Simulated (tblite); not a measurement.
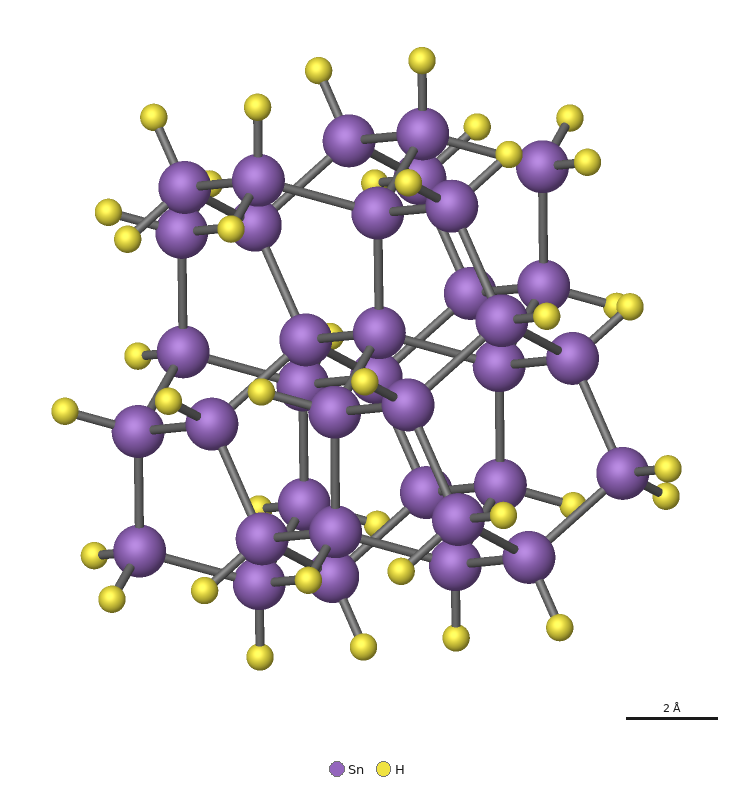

The input geometry (ball-and-stick view, seen at a tilt). Sticks mark near contacts. Bond lengths as drawn: H–Sn 1.71 to 1.73 Å and Sn–Sn 2.80 to 2.82 Å.

**Geometry relaxation of Sn₃₆H₄₀ (part 1 of 2)**

- system: Sn₃₆H₄₀
- method: GFN1-xTB geometry optimisation, gas phase (tblite 0.8.0)

The run did not end well.

The program's output:
```
step      E/eV     max force
  0   -3069.31073    0.516
  1   -3069.38852    0.370
  2   -3069.60088    0.355
  3   -3069.66169    0.376
  4   -3069.84446    0.309
  5   -3069.88026    0.193
  6   -3069.89773    0.174
  7   -3069.91322    0.169
  8   -3069.93689    0.177
  9   -3069.95531    0.216
 10   -3069.96937    0.207
 11   -3069.98186    0.174
 12   -3069.99742    0.188
 13   -3070.01611    0.205
 14   -3070.03636    0.237
 15   -3070.05548    0.254
 16   -3070.07166    0.171
 17   -3070.08315    0.154
 18   -3070.09037    0.120
 19   -3070.09604    0.117
 20   -3070.10233    0.128
 21   -3070.10983    0.132
 22   -3070.11823    0.134
 23   -3070.12730    0.142
 24   -3070.13772    0.145
 25   -3070.15101    0.172
 26   -3070.16800    0.214
 27   -3070.18714    0.216
 28   -3070.20671    0.268
 29   -3070.22579    0.205
 30   -3070.24234    0.188
 31   -3070.25862    0.191
 32   -3070.27584    0.221
 33   -3070.29341    0.224
 34   -3070.30988    0.191
 35   -3070.32441    0.164
 36   -3070.33748    0.174
 37   -3070.35019    0.193
 38   -3070.36259    0.163
 39   -3070.37360    0.162
 40   -3070.38305    0.192
 41   -3070.39182    0.216
 42   -3070.40079    0.146
 43   -3070.41042    0.124
 44   -3070.41707    0.164
 45   -3070.42481    0.202
 46   -3070.43331    0.160
 47   -3070.44339    0.155
 48   -3070.45466    0.184
 49   -3070.46810    0.245
 50   -3070.48356    0.261
 51   -3070.49880    0.171
 52   -3070.51085    0.149
 53   -3070.52007    0.139
 54   -3070.52887    0.147
 55   -3070.53848    0.143
 56   -3070.54804    0.122
 57   -3070.55664    0.136
 58   -3070.56464    0.162
 59   -3070.57281    0.132
 60   -3070.58142    0.130
 61   -3070.59020    0.175
 62   -3070.59911    0.180
 63   -3070.60774    0.136
 64   -3070.61470    0.135
 65   -3070.61955    0.114
 66   -3070.62341    0.123
 67   -3070.62783    0.122
 68   -3070.63264    0.103
 69   -3070.63819    0.132
 70   -3070.64366    0.124
 71   -3070.64886    0.109
 72   -3070.65326    0.087
 73   -3070.65659    0.083
 74   -3070.65936    0.087
 75   -3070.66243    0.101
 76   -3070.66626    0.090
 77   -3070.67055    0.102
 78   -3070.67470    0.110
 79   -3070.67872    0.101
 80   -3070.68320    0.103
 81   -3070.68831    0.100
 82   -3070.69331    0.093
 83   -3070.69750    0.094
 84   -3070.70091    0.075
 85   -3070.70394    0.080
 86   -3070.70669    0.073
 87   -3070.70912    0.093
 88   -3070.71134    0.077
 89   -3070.71362    0.082
 90   -3070.71617    0.089
 91   -3070.71918    0.101
 92   -3070.72290    0.130
 93   -3070.72767    0.128
 94   -3070.73396    0.142
 95   -3070.74338    0.146
 96   -3070.75088    0.257
 97   -3070.76073    0.219
 98   -3070.77378    0.139
 99   -3070.79108    0.301
100   -3070.80339    0.195
101   -3070.81589    0.245
102   -3070.83908    0.362
103   -3070.86923    0.478
104   -3070.90365    0.329
105   -3070.94385    0.280
106   -3070.97726    0.632
107   -3070.97893    0.374
108   -3071.02897    0.209
109   -3071.04954    0.178
110   -3071.09517    0.215
111   -3071.12269    0.246
112   -3071.15031    0.234
113   -3071.19089    0.249
114   -3071.23028    0.284
115   -3071.26464    0.249
116   -3071.29000    0.225
117   -3071.31293    0.211
118   -3071.33432    0.173
119   -3071.35371    0.208
120   -3071.37406    0.209
121   -3071.40098    0.231
122   -3071.43319    0.258
123   -3071.46801    0.268
124   -3071.50402    0.306
125   -3071.54417    0.326
126   -3071.58814    0.280
127   -3071.62936    0.284
128   -3071.66130    0.261
129   -3071.68799    0.228
130   -3071.71424    0.247
131   -3071.74463    0.337
132   -3071.77984    0.373
133   -3071.83270    0.367
134   -3071.87078    0.413
135   -3071.93010    0.374
136   -3071.97372    0.376
137   -3072.01038    0.314
138   -3072.04611    0.295
139   -3072.08710    0.260
140   -3072.13125    0.333
141   -3072.17177    0.359
142   -3072.22049    0.315
143   -3072.26833    0.334
144   -3072.31082    0.328
145   -3072.34320    0.309
146   -3072.38077    0.321
147   -3072.42935    0.310
148   -3072.48084    0.303
149   -3072.52771    0.325
150   -3072.57820    0.311
151   -3072.63559    0.399
152   -3072.69335    0.378
153   -3072.75336    0.374
154   -3072.80769    0.350
155   -3072.85057    0.276
156   -3072.89206    0.402
157   -3072.94111    0.273
158   -3072.99178    0.321
159   -3073.03890    0.321
160   -3073.09811    0.309
161   -3073.14071    0.248
162   -3073.17101    0.261
163   -3073.19537    0.264
164   -3073.22373    0.217
165   -3073.25379    0.223
166   -3073.28234    0.225
167   -3073.31350    0.310
168   -3073.35287    0.365
169   -3073.39622    0.352
170   -3073.44144    0.333
171   -3073.49407    0.440
172   -3073.56662    0.466
173   -3073.65328    0.657
174   -3073.75100    0.766
175   -3073.84056    0.800
176   -3073.96261    0.640
177   -3074.07498    0.502
178   -3074.21505    0.491
179   -3074.27108    0.474
180   -3074.34839    0.392
181   -3074.41758    0.425
182   -3074.52843    0.463
183   -3074.66151    0.616
184   -3074.74605    0.604
185   -3074.84287    0.399
186   -3074.92383    0.413
187   -3074.98584    0.378
188   -3075.03606    0.359
189   -3075.08927    0.323
190   -3075.15314    0.351
191   -3075.20533    0.395
192   -3075.26183    0.370
193   -3075.32319    0.326
194   -3075.37760    0.305
195   -3075.41691    0.261
196   -3075.44886    0.284
197   -3075.48584    0.250
198   -3075.52957    0.306
199   -3075.57662    0.346
200   -3075.63052    0.402
201   -3075.69588    0.471
202   -3075.76651    0.433
203   -3075.83857    0.347
204   -3075.89873    0.339
205   -3075.95315    0.307
206   -3075.99302    0.315
207   -3076.02970    0.419
208   -3076.06488    0.341
209   -3076.12134    0.294
210   -3076.16193    0.328
211   -3076.23267    0.392
212   -3076.28512    0.370
213   -3076.33602    0.309
214   -3076.37870    0.265
215   -3076.41569    0.246
216   -3076.44843    0.247
217   -3076.47724    0.220
218   -3076.51186    0.226
219   -3076.54662    0.211
220   -3076.57917    0.306
221   -3076.61248    0.315
222   -3076.65296    0.267
223   -3076.69462    0.279
224   -3076.72794    0.294
225   -3076.75220    0.266
226   -3076.77424    0.176
227   -3076.79562    0.175
228   -3076.81687    0.199
229   -3076.84033    0.261
230   -3076.86850    0.282
231   -3076.90002    0.276
232   -3076.92779    0.233
233   -3076.95002    0.240
234   -3076.97279    0.256
235   -3077.00748    0.287
236   -3077.05289    0.317
237   -3077.10001    0.364
238   -3077.16105    0.391
239   -3077.20449    0.256
240   -3077.23410    0.328
241   -3077.26558    0.240
242   -3077.30532    0.333
243   -3077.33589    0.333
244   -3077.38105    0.276
245   -3077.42004    0.288
246   -3077.46123    0.355
247   -3077.49926    0.395
248   -3077.54561    0.405
249   -3077.60092    0.354
250   -3077.66681    0.385
251   -3077.74443    0.526
252   -3077.82101    0.459
253   -3077.90411    0.512
254   -3077.99062    0.386
255   -3078.10046    0.375
256   -3078.15982    0.344
257   -3078.26690    0.478
258   -3078.35364    0.426
259   -3078.42234    0.428
260   -3078.49961    0.381
261   -3078.55504    0.315
262   -3078.60909    0.395
263   -3078.64549    0.385
264   -3078.68319    0.315
265   -3078.73717    0.287
266   -3078.77611    0.317
267   -3078.84115    0.469
268   -3078.90065    0.474
269   -3078.96148    0.381
270   -3079.03061    0.367
271   -3079.05820    0.277
272   -3079.08930    0.267
273   -3079.12114    0.244
274   -3079.14571    0.250
275   -3079.16744    0.226
276   -3079.18655    0.172
277   -3079.20634    0.181
278   -3079.22469    0.238
279   -3079.23962    0.264
280   -3079.25381    0.205
281   -3079.27045    0.182
282   -3079.28909    0.232
283   -3079.30885    0.270
284   -3079.32931    0.233
285   -3079.34952    0.183
286   -3079.36782    0.160
287   -3079.38306    0.175
288   -3079.39630    0.162
289   -3079.40973    0.135
290   -3079.42258    0.121
291   -3079.43298    0.121
292   -3079.44183    0.143
293   -3079.45129    0.128
294   -3079.46199    0.146
295   -3079.47293    0.141
296   -3079.48367    0.143
297   -3079.49563    0.149
298   -3079.51039    0.151
299   -3079.52742    0.165
300   -3079.54455    0.207
301   -3079.56143    0.255
302   -3079.57920    0.231
303   -3079.59853    0.204
304   -3079.61847    0.191
305   -3079.63698    0.231
306   -3079.65648    0.256
307   -3079.67702    0.214
308   -3079.69908    0.200
309   -3079.71552    0.238
310   -3079.73194    0.230
311   -3079.74544    0.148
312   -3079.75644    0.121
313   -3079.76329    0.101
314   -3079.76888    0.095
315   -3079.77493    0.089
316   -3079.78119    0.104
317   -3079.78666    0.098
318   -3079.79149    0.102
319   -3079.79628    0.106
320   -3079.80100    0.109
321   -3079.80537    0.101
322   -3079.80983    0.091
323   -3079.81491    0.092
324   -3079.82017    0.083
325   -3079.82472    0.077
326   -3079.82866    0.089
327   -3079.83287    0.090
328   -3079.83787    0.093
329   -3079.84326    0.096
330   -3079.84842    0.110
331   -3079.85340    0.097
332   -3079.85857    0.080
333   -3079.86375    0.089
334   -3079.86849    0.099
335   -3079.87305    0.100
336   -3079.87808    0.109
337   -3079.88358    0.105
338   -3079.88906    0.109
339   -3079.89477    0.110
340   -3079.90245    0.140
341   -3079.91718    0.193
342   -3079.93249    0.407
343   -3079.95798    0.327
344   -3079.99774    0.333
345   -3080.06106    0.448
346   -3079.99074    0.616
347   -3080.10637    0.336
348   -3080.12880    0.270
349   -3080.16204    0.246
350   -3080.22983    0.266
351   -3080.25854    0.271
352   -3080.29795    0.275
353   -3080.33603    0.259
354   -3080.35664    0.271
355   -3080.38474    0.254
356   -3080.41386    0.215
357   -3080.43370    0.219
358   -3080.45175    0.203
359   -3080.47199    0.186
360   -3080.49118    0.151
361   -3080.50644    0.142
362   -3080.51895    0.151
363   -3080.53116    0.143
364   -3080.54346    0.138
365   -3080.55516    0.139
366   -3080.56596    0.148
367   -3080.57651    0.129
368   -3080.58645    0.147
369   -3080.59535    0.137
370   -3080.60308    0.123
371   -3080.61075    0.128
372   -3080.61823    0.133
373   -3080.62553    0.157
374   -3080.63239    0.162
375   -3080.63991    0.162
376   -3080.64945    0.168
377   -3080.66206    0.200
378   -3080.68127    0.303
379   -3080.71504    0.452
380   -3080.74654    0.422
381   -3080.79101    0.504
382   -3080.82508    0.468
383   -3080.88373    0.308
384   -3080.91179    0.243
385   -3080.95207    0.215
386   -3080.96568    0.195
387   -3080.98625    0.142
388   -3080.99608    0.130
389   -3081.00427    0.119
390   -3081.01211    0.120
391   -3081.01958    0.114
392   -3081.02583    0.102
393   -3081.03169    0.100
394   -3081.03789    0.113
395   -3081.04425    0.103
396   -3081.05019    0.111
397   -3081.05602    0.116
398   -3081.06255    0.122
399   -3081.07045    0.134
400   -3081.07994    0.161
401   -3081.09244    0.212
402   -3081.11519    0.334
403   -3081.09193    0.300
404   -3081.14379    0.318
405   -3081.16007    0.302
406   -3081.19442    0.191
407   -3081.20367    0.160
408   -3081.22036    0.106
409   -3081.22580    0.107
410   -3081.23463    0.115
411   -3081.24034    0.113
412   -3081.24724    0.118
413   -3081.25253    0.106
414   -3081.25749    0.102
415   -3081.26261    0.108
416   -3081.26888    0.095
417   -3081.27580    0.110
418   -3081.28258    0.105
419   -3081.28881    0.101
420   -3081.29480    0.108
421   -3081.30075    0.099
422   -3081.30627    0.111
423   -3081.31090    0.108
424   -3081.31479    0.090
425   -3081.31821    0.078
426   -3081.32113    0.087
427   -3081.32376    0.095
428   -3081.32644    0.086
429   -3081.32952    0.079
430   -3081.33297    0.096
431   -3081.33647    0.088
432   -3081.33972    0.070
433   -3081.34275    0.066
434   -3081.34563    0.076
435   -3081.34847    0.086
436   -3081.35138    0.090
437   -3081.35452    0.069
438   -3081.35783    0.070
439   -3081.36107    0.083
440   -3081.36404    0.103
441   -3081.36694    0.093
442   -3081.36982    0.058
443   -3081.37256    0.075
444   -3081.37504    0.083
445   -3081.37731    0.077
446   -3081.37937    0.061
447   -3081.38117    0.054
448   -3081.38285    0.071
449   -3081.38471    0.083
450   -3081.38719    0.076
451   -3081.38970    0.065
452   -3081.39216    0.060
453   -3081.39417    0.052
454   -3081.39595    0.049
455   -3081.39748    0.047
456   -3081.39881    0.044
457   -3081.39995    0.045
458   -3081.40107    0.044
459   -3081.40230    0.043
460   -3081.40361    0.052
461   -3081.40478    0.046
462   -3081.40576    0.050
463   -3081.40658    0.047
464   -3081.40736    0.036
465   -3081.40812    0.034
466   -3081.40895    0.036
467   -3081.40982    0.041
468   -3081.41065    0.037
469   -3081.41135    0.033
470   -3081.41195    0.034
471   -3081.41254    0.031
472   -3081.41313    0.029
473   -3081.41367    0.029
474   -3081.41417    0.030
475   -3081.41466    0.027
476   -3081.41517    0.031
477   -3081.41565    0.034
478   -3081.41607    0.029
479   -3081.41642    0.022
480   -3081.41676    0.024
481   -3081.41711    0.029
482   -3081.41748    0.034
483   -3081.41788    0.028
484   -3081.41831    0.026
485   -3081.41873    0.029
486   -3081.41915    0.034
487   -3081.41956    0.033
488   -3081.41997    0.026
489   -3081.42035    0.029
490   -3081.42073    0.031
491   -3081.42113    0.037
492   -3081.42158    0.046
493   -3081.42218    0.059
494   -3081.42299    0.074
495   -3081.42392    0.077
496   -3081.42505    0.065
497   -3081.42637    0.051
498   -3081.42726    0.054
499   -3081.42795    0.047
500   -3081.42868    0.040
```

The GFN1-xTB geometry optimisation behind this (76 atoms in its input) lasted 10 min of wall time on 8 threads of AMD EPYC 7R43, with a peak memory of 0.16 GiB. The host was shared with other jobs, which can slow a run.
